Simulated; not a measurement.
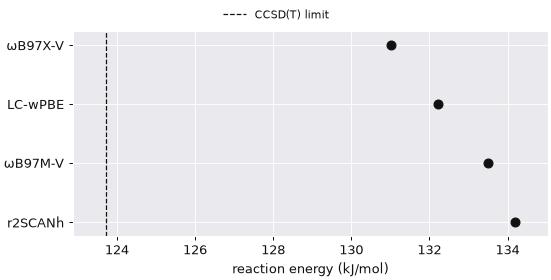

Electronic reaction energy of CH₆BNO (CNBO) + BH₃SO (OBS) → CH₇B₂NOS (CNBB(O)S) + H₂O (O) (SMILES in brackets) at several levels (functionals in def2-TZVPP unless a basis is named), isolated molecules at PBE0-D4 triple-zeta geometries, minima by their frequencies, no zero-point or thermal terms. The line is frozen-core CCSD(T) at the basis limit (MP2 extrapolated from triple and quadruple zeta, plus CCSD(T) less MP2 in a smaller set). No dispersion term is added to LC-wPBE and r2SCANh.

Question: Which level comes closest to the line (CCSD(T) limit), and which misses most?

Answer: Closest ωB97X-V (131.0 kJ/mol), against 123.7 kJ/mol; farthest r2SCANh (134.2 kJ/mol).

Question: Give the values.

Answer:
```csv
level,kJ/mol,less CCSD(T) limit
ωB97X-V,131.0,7.3
LC-wPBE,132.2,8.5
ωB97M-V,133.5,9.8
r2SCANh,134.2,10.5
CCSD(T) limit,123.7,0.0
```

Note: one conformer of each flexible molecule.
